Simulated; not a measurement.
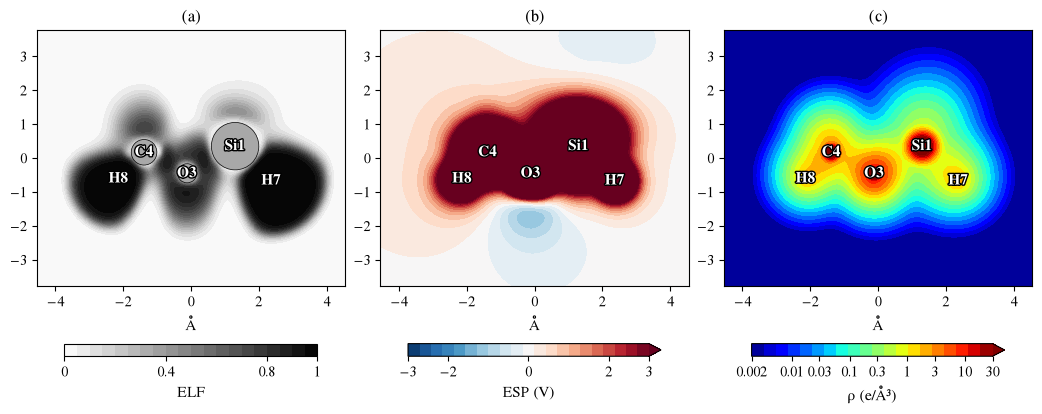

CH5BrOSi. (a) electron localisation function; (b) molecular electrostatic potential; (c) total electron density on the plane of atoms Si1, O3 and C4. Grey discs cover the atomic cores in the ELF map.

The reactant side of a reaction path; geometry: PBE0-D4/def2-TZVP.

These are results of RKS PBE0-D4/def2-TZVPP, not measurements.

Input

```
crystal:
  periodic: [false, false, false]
  atoms:
    - {symbol: Si, position_ang: [-0.081629, 1.290500, 0.237794]}
    - {symbol: Br, position_ang: [0.296619, 1.803255, -1.894831]}
    - {symbol: O, position_ang: [0.531284, -0.170266, 0.604315]}
    - {symbol: C, position_ang: [0.123435, -1.382293, 0.003974]}
    - {symbol: H, position_ang: [0.428821, -1.418819, -1.045751]}
    - {symbol: H, position_ang: [-1.554642, 1.317423, 0.404163]}
    - {symbol: H, position_ang: [0.616010, 2.272648, 1.087766]}
    - {symbol: H, position_ang: [0.602780, -2.201127, 0.541055]}
    - {symbol: H, position_ang: [-0.962877, -1.511322, 0.061516]}
basis:
  gaussian: {orbitals: def2-TZVPP}
hamiltonian: {xc: pbe0, dispersion: d4}
output: {orbitals: {seedname: orbitals}}
```

Command:

```sh
dft run in.yaml --threads 4 --pin off --events-out ev --progress --plain --max-ram 9574MiB
```

Question: Read the bonding off the picture.

Answer: Atoms in the plane: Si, O, C and H.
C–O (1.41 Å): ρ is about 2 e/Å³ halfway, with its minimum of 1.7 e/Å³ about 0.5 Å from C; the ELF peaks at about 0.90 between the atoms (a polar covalent bond).
Si–O (1.63 Å): ρ is about 1.2 e/Å³ halfway; the ELF peaks at about 0.90 between the atoms (a polar covalent bond).
C–H (1.09 Å): the density is about 2.1 e/Å³ at the midpoint; the ELF climbs to about 1 towards the hydrogen, as it does in any bond to H; an ordinary covalent bond to hydrogen.
Si–H (1.47 Å): ρ is about 0.85 e/Å³ halfway; the ELF climbs to about 1 towards the hydrogen.
The ELF also peaks beside O3, away from the bonds: lone-pair regions.
Outside the dense part of the molecule the potential is most negative (−1.2 V) near O3.

The PBE0-D4/def2-TZVPP run behind this (9 atoms in its input) needed 3 s (wall time) on 4 threads of Arm Neoverse V1. The host was shared with other jobs. The program was a development build.
